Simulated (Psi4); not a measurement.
# Single-point calculation, with input and output: C$_{3}$H$_{8}$S

- system: C$_{3}$H$_{8}$S, SMILES CC(C)S
- method: CAM-B3LYP/cc-pVDZ, RKS (Psi4 1.11)

The geometry comes from this level: PBE0-D4/def2-TZVP.

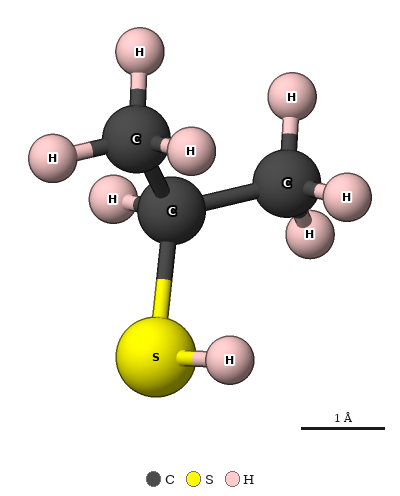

*The structure as given in the input (ball-and-stick view, seen at a tilt).*

Bond lengths as drawn: C–C 1.52 Å, C–H 1.09 to 1.10 Å, C–S 1.82 Å and H–S 1.34 Å.

**Input (calc.inp)**
```
memory 1600 MB

molecule {
  0 1
  C
  C 1 1.517754
  C 2 1.517616 1 112.33229
  S 2 1.822111 3 111.88552 1 -126.81673
  H 1 1.090371 2 111.35303 3 178.71313
  H 1 1.093713 5 108.00702 2 -121.5726
  H 1 1.094421 5 108.6291 6 -116.59854
  H 2 1.095293 3 109.01421 1 120.9269
  H 3 1.094536 2 110.43654 8 62.99097
  H 3 1.093692 9 107.73906 2 -120.8506
  H 3 1.090393 10 108.00883 9 117.16418
  H 4 1.344209 2 96.37345 8 -179.98317
  symmetry c1
}

set globals {
  basis cc-pVDZ
  puream true
  e_convergence 1e-09
  d_convergence 1e-08
  scf_type pk
  dft_radial_points 99
  dft_spherical_points 590
}

E, wfn = energy('cam-b3lyp', return_wfn=True)
oeprop(wfn, 'DIPOLE', 'LOWDIN_CHARGES', 'QUADRUPOLE')
print_variables()
```

Run on 1 thread of AMD EPYC (Zen 5), 64 GiB of memory available, shared host.

Launch command:
```bash
psi4 -i calc.inp -o calc.out -n 1
```

**Log**
```
Psi4 1.11 release

   => Loading Basis Set <=

    Name: CC-PVDZ
    Role: ORBITAL
    Keyword: BASIS

         ---------------------------------------------------------
                                   SCF
                              RKS Reference
                        1 Threads,   1525 MiB Core
         ---------------------------------------------------------

  ==> Geometry <==

    Molecular point group: c1
    Full point group: C1

    Geometry (in Angstrom), charge = 0, multiplicity = 1:

       Center              X                  Y                   Z               Mass
    ------------   -----------------  -----------------  -----------------  -----------------
         C           -0.588803218234    -0.144686460703    -1.614689488330    12.000000000000
         C           -0.588803218234    -0.144686460703    -0.096935488330    12.000000000000
         C           -0.588803218234    -1.548474769208     0.479724470710    12.000000000000
         S            0.764771460438     0.868569396065     0.582208571722    31.972071174400
         H           -0.611610046703     0.870579477132    -2.011708180194     1.007825032230
         H            0.308675615883    -0.637843778320    -1.998793287791     1.007825032230
         H           -1.457927505202    -0.689094639874    -1.996788995652     1.007825032230
         H           -1.477106607834     0.387623679026     0.259757319302     1.007825032230
         H           -1.457991496582    -2.108879291356     0.121300749905     1.007825032230
         H            0.308640423539    -2.091228513860     0.169602763359     1.007825032230
         H           -0.611757595567    -1.529933557644     1.569718147061     1.007825032230
         H            1.769933656037     0.127365337470     0.085053324598     1.007825032230

  Running in c1 symmetry.

  Rotational constants: A =      0.26574  B =      0.14822  C =      0.10620 [cm^-1]
  Rotational constants: A =   7966.63755  B =   4443.45028  C =   3183.68660 [MHz]
  Nuclear repulsion =  170.634551406289631

  Charge       = 0
  Multiplicity = 1
  Electrons    = 42
  Nalpha       = 21
  Nbeta        = 21

  ==> Algorithm <==

  SCF Algorithm Type is PK.
  DIIS enabled.
  MOM disabled.
  Fractional occupation disabled.
  Guess Type is SAD.
  Energy threshold   = 1.00e-09
  Density threshold  = 1.00e-08
  Integral threshold = 1.00e-12

  ==> Primary Basis <==

  Basis Set: CC-PVDZ
    Blend: CC-PVDZ
    Number of shells: 50
    Number of basis functions: 100
    Number of Cartesian functions: 104
    Spherical Harmonics?: true
    Max angular momentum: 2

  ==> DFT Potential <==

   => LibXC <=

    Version 7.1.2

   => Composite Functional: CAM-B3LYP <=

    CAM-B3LYP Hyb-GGA Exchange-Correlation Functional

    Deriv               =              1
    GGA                 =           TRUE
    Meta                =          FALSE

    Exchange Hybrid     =           TRUE
    MP2 Hybrid          =          FALSE

   => Exchange Functionals <=

    0.3500         Becke 88 [omega = 0.3300]
    0.4600   Short-range recipe for B88 functional - erf [omega = 0.3300]

   => Exact (HF) Exchange <=

    0.4600            HF,LR [omega = 0.3300]
    0.1900               HF

   => Correlation Functionals <=

    0.1900   Vosko, Wilk & Nusair (VWN5)
    0.8100   Lee, Yang & Parr

   => LibXC Density Thresholds  <==

    XC_HYB_GGA_XC_CAM_B3LYP:  1.00E-14

   => Molecular Quadrature <=

    Radial Scheme          =       TREUTLER
    Pruning Scheme         =           NONE
    Nuclear Scheme         =       TREUTLER

    Blocking Scheme        =         OCTREE
    BS radius alpha        =              1
    Pruning alpha          =              1
    Radial Points          =             99
    Spherical Points       =            590
    Total Points           =         653213
    Total Blocks           =           4568
    Max Points             =            256
    Max Functions          =            100
    Weights Tolerance      =       1.00E-15

  ==> Integral Setup <==

  Using in-core PK algorithm.
   Calculation information:
      Number of atoms:                  12
      Number of AO shells:              50
      Number of primitives:            156
      Number of atomic orbitals:       104
      Number of basis functions:       100

      Integral cutoff                 1.00e-12
      Number of threads:                 1

  Performing in-core PK
  Using 38261325 doubles for integral storage.
  We computed 809734 shell quartets total.
  Whereas there are 813450 unique shell quartets.

  Computing range-separated integrals for PK
  We computed 809734 wK shell quartets total.
  Whereas there are 813450 wK unique shell quartets.

  ==> DiskJK: Disk-Based J/K Matrices <==

    J tasked:                  Yes
    K tasked:                  Yes
    wK tasked:                 Yes
    Omega:               3.300E-01
    Memory [MiB]:              762
    Schwarz Cutoff:          1E-12

  Cached 20.0% of DFT collocation blocks in 0.350 [GiB].

  Minimum eigenvalue in the overlap matrix is 5.2953823943E-03.
  Reciprocal condition number of the overlap matrix is 8.8867341236E-04.
    Using symmetric orthogonalization.

  ==> Pre-Iterations <==

  SCF Guess: Superposition of Atomic Densities via on-the-fly atomic UHF (no occupation information).

   -------------------------
    Irrep   Nso     Nmo
   -------------------------
     A        100     100
   -------------------------
    Total     100     100
   -------------------------

  ==> Iterations <==

                        Total Energy        Delta E     RMS |[F,P]|

   @RKS iter SAD:  -516.80621706824820   -5.16806e+02   0.00000e+00
   @RKS iter   1:  -517.01789532600355   -2.11678e-01   6.62464e-03 ADIIS/DIIS
   @RKS iter   2:  -517.06806255815184   -5.01672e-02   5.97423e-03 ADIIS/DIIS
   @RKS iter   3:  -517.25883855787686   -1.90776e-01   6.47195e-04 ADIIS/DIIS
   @RKS iter   4:  -517.26087408377123   -2.03553e-03   2.23475e-04 ADIIS/DIIS
   @RKS iter   5:  -517.26113342270116   -2.59339e-04   4.36421e-05 DIIS
   @RKS iter   6:  -517.26114338244861   -9.95975e-06   9.87470e-06 DIIS
   @RKS iter   7:  -517.26114398743039   -6.04982e-07   1.90579e-06 DIIS
   @RKS iter   8:  -517.26114401244888   -2.50185e-08   2.58027e-07 DIIS
   @RKS iter   9:  -517.26114401312429   -6.75414e-10   6.41805e-08 DIIS
   @RKS iter  10:  -517.26114401315760   -3.33102e-11   9.42356e-09 DIIS
  Energy and wave function converged.

  ==> Post-Iterations <==

   Electrons on quadrature grid:
      Ntotal   =   41.9999974135 ; deviation = -2.586e-06

    Orbital Energies [Eh]
    ---------------------

    Doubly Occupied:

       1A    -88.934939     2A    -10.293876     3A    -10.255543
       4A    -10.255517     5A     -7.998796     6A     -5.964216
       7A     -5.960287     8A     -5.953329     9A     -0.905506
      10A     -0.783507    11A     -0.773082    12A     -0.652698
      13A     -0.534466    14A     -0.513110    15A     -0.485593
      16A     -0.456263    17A     -0.450652    18A     -0.415966
      19A     -0.402901    20A     -0.371198    21A     -0.291131

    Virtual:

      22A      0.075909    23A      0.113381    24A      0.120526
      25A      0.145975    26A      0.155389    27A      0.173550
      28A      0.189973    29A      0.201294    30A      0.209872
      31A      0.254618    32A      0.280067    33A      0.381528
      34A      0.441751    35A      0.461844    36A      0.464780
      37A      0.479070    38A      0.513476    39A      0.541297
      40A      0.573952    41A      0.614018    42A      0.617305
      43A      0.646307    44A      0.676122    45A      0.684738
      46A      0.694766    47A      0.696868    48A      0.716597
      49A      0.717624    50A      0.727141    51A      0.731222
      52A      0.742927    53A      0.796642    54A      0.802368
      55A      0.810273    56A      0.857463    57A      0.982974
      58A      1.053082    59A      1.055191    60A      1.124210
      61A      1.205187    62A      1.238705    63A      1.355673
      64A      1.402744    65A      1.416713    66A      1.445731
      67A      1.468212    68A      1.495905    69A      1.496339
      70A      1.533728    71A      1.594544    72A      1.639586
      73A      1.656894    74A      1.672368    75A      1.720336
      76A      1.744921    77A      1.773573    78A      1.774753
      79A      1.777150    80A      1.806437    81A      1.836201
      82A      1.876464    83A      1.965537    84A      2.013413
      85A      2.061716    86A      2.103331    87A      2.113550
      88A      2.124968    89A      2.173040    90A      2.294532
      91A      2.312940    92A      2.354239    93A      2.439500
      94A      2.486695    95A      2.504788    96A      2.505717
      97A      2.551158    98A      2.657620    99A      2.661525
     100A      2.729870

    Final Occupation by Irrep:
              A
    DOCC [    21 ]
    NA   [    21 ]
    NB   [    21 ]

  @RKS Final Energy:  -517.26114401315760

   => Energetics <=

    Nuclear Repulsion Energy =            170.6345514062896314
    One-Electron Energy =               -1047.5910375531993850
    Two-Electron Energy =                 393.0594584049541140
    DFT Exchange-Correlation Energy =     -33.3641162712019224
    Empirical Dispersion Energy =           0.0000000000000000
    VV10 Nonlocal Energy =                  0.0000000000000000
    Total Energy =                       -517.2611440131576046

Computation Completed

Properties will be evaluated at   0.000000,   0.000000,   0.000000 [a0]

Properties computed using the SCF density matrix

 Multipole Moments:

 ------------------------------------------------------------------------------------
     Multipole            Electronic (a.u.)      Nuclear  (a.u.)        Total (a.u.)
 ------------------------------------------------------------------------------------

 L = 1.  Multiply by 2.5417464519 to convert [e a0] to [Debye]
 Dipole X            :          2.7803853           -3.0070420           -0.2266567
 Dipole Y            :          4.8048940           -5.2938544           -0.4889604
 Dipole Z            :          3.2209422           -3.5487621           -0.3278199
 Magnitude           :                                                    0.6308101

 ------------------------------------------------------------------------------------

	total time  =         28 seconds =       0.47 minutes

Properties will be evaluated at   0.000000,   0.000000,   0.000000 [a0]
OEProp: No title given, name of density matrix used for the following properties is 'SCF density'

 Multipole Moments:

 ------------------------------------------------------------------------------------
     Multipole            Electronic (a.u.)      Nuclear  (a.u.)        Total (a.u.)
 ------------------------------------------------------------------------------------

 L = 1.  Multiply by 2.5417464519 to convert [e a0] to [Debye]
 Dipole X            :          2.7803853           -3.0070420           -0.2266567
 Dipole Y            :          4.8048940           -5.2938544           -0.4889604
 Dipole Z            :          3.2209422           -3.5487621           -0.3278199
 Magnitude           :                                                    0.6308101

 L = 2.  Multiply by 1.3450342976 to convert [e a0^2] to [Debye ang]
 Quadrupole XX       :       -116.8859841           93.2157444          -23.6702397
 Quadrupole XY       :        -73.7491059           72.9008274           -0.8482785
 Quadrupole XZ       :        -49.4313351           48.8622193           -0.5691158
 Quadrupole YY       :       -168.2724168          141.6850093          -26.5874075
 Quadrupole YZ       :        -11.3121031           11.1377062           -0.1743969
 Quadrupole ZZ       :       -158.9858812          132.5418817          -26.4439995
 Traceless XX        :         31.1621099          -29.2651341            1.8969759
 Traceless YY        :        -20.2243228           19.2041308           -1.0201920
 Traceless ZZ        :        -10.9377872           10.0610032           -0.8767839

 ------------------------------------------------------------------------------------
  Lowdin Charges: (a.u.)
   Center  Symbol    Alpha    Beta     Spin     Total
       1     C     3.03767  3.03767  0.00000 -0.07534
       2     C     3.07542  3.07542  0.00000 -0.15084
       3     C     3.03768  3.03768  0.00000 -0.07537
       4     S     7.93693  7.93693  0.00000  0.12613
       5     H     0.48491  0.48491  0.00000  0.03019
       6     H     0.48721  0.48721  0.00000  0.02558
       7     H     0.48569  0.48569  0.00000  0.02862
       8     H     0.48468  0.48468  0.00000  0.03064
       9     H     0.48568  0.48568  0.00000  0.02864
      10     H     0.48721  0.48721  0.00000  0.02558
      11     H     0.48490  0.48490  0.00000  0.03020
      12     H     0.51201  0.51201  0.00000 -0.02402

  Total alpha = 21.00000, Total beta = 21.00000, Total charge =  0.00000

  Variable Map:
  ----------------------------------------------------------------------------
  "CURRENT ENERGY"              =>    -517.261144013158
  "CURRENT REFERENCE ENERGY"    =>    -517.261144013158
  "DD SOLVATION ENERGY"         =>       0.000000000000
  "DFT FUNCTIONAL TOTAL ENERGY" =>    -517.261144013158
  "DFT TOTAL ENERGY"            =>    -517.261144013158
  "DFT VV10 ENERGY"             =>       0.000000000000
  "DFT XC ENERGY"               =>     -33.364116271202
  "GRID ELECTRONS ALPHA"        =>      20.999998706773
  "GRID ELECTRONS BETA"         =>      20.999998706773
  "GRID ELECTRONS TOTAL"        =>      41.999997413547
  "NUCLEAR REPULSION ENERGY"    =>     170.634551406290
  "ONE-ELECTRON ENERGY"         =>   -1047.591037553199
  "PCM POLARIZATION ENERGY"     =>       0.000000000000
  "PE ENERGY"                   =>       0.000000000000
  "SCF ITERATION ENERGY"        =>    -517.261144013158
  "SCF ITERATIONS"              =>      10.000000000000
  "SCF TOTAL ENERGY"            =>    -517.261144013158
  "TWO-ELECTRON ENERGY"         =>     393.059458404954
  "XC GRID RADIAL POINTS"       =>      99.000000000000
  "XC GRID SPHERICAL POINTS"    =>     590.000000000000
  "XC GRID TOTAL POINTS"        =>  653213.000000000000

  Array Variable Map:
  ----------------------------------------------------------------------------
  "CURRENT DIPOLE"              =>      -0.226656687795 ... -0.327819893967 1 by 3
  "DIPOLE"                      =>      -0.226656687795 ... -0.327819893967 1 by 3
  "QUADRUPOLE"                  =>     -23.670239697833 ... -26.443999491808 1 by 6
  "SCF DIPOLE"                  =>      -0.226656687795 ... -0.327819893967 1 by 3
  "SCF TOTAL ENERGIES"          =>    -516.806217068248 ... -517.261144013158 1 by 11

    Psi4 run time: 0:00:28.30
```

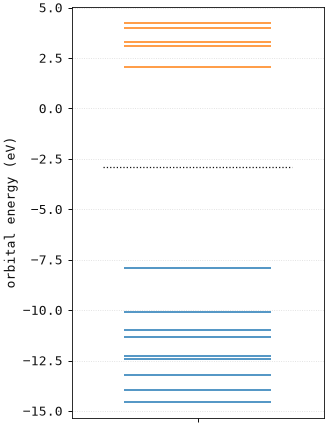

*Orbital energies near the frontier; the dotted line parts filled from empty levels, and levels within 0.02 eV of each other stand side by side.*

Highest filled −7.92 eV, lowest empty 2.07 eV, 9.99 eV apart.

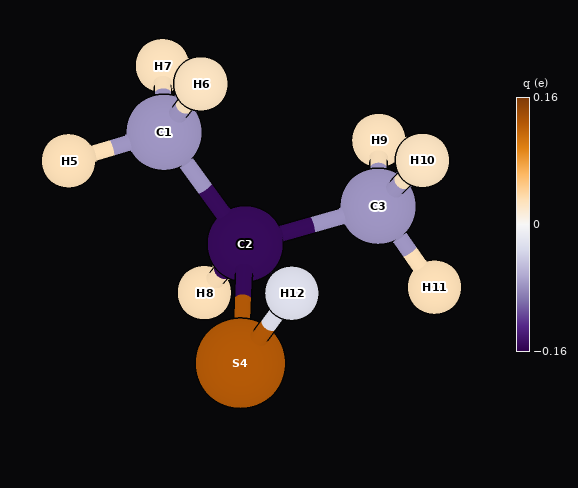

*Löwdin charges, as the colour of each atom (ball-and-stick view, seen at a tilt; atoms are numbered from 1 in the order of the input).*

By element: C −0.15 to −0.08, S +0.13 and H −0.02 to +0.03 e.

**Results in brief**

```json
{"quantity": "outcome", "value": "converged"}
{"quantity": "total energy", "value": "−517.261144 hartree"}
{"quantity": "basis functions", "value": "100"}
{"quantity": "HOMO", "value": "−7.92 eV"}
{"quantity": "LUMO", "value": "2.07 eV"}
{"quantity": "dipole moment", "value": "1.60 D"}
{"quantity": "wall time", "value": "29 s"}
{"quantity": "peak memory", "value": "1 GiB"}
```
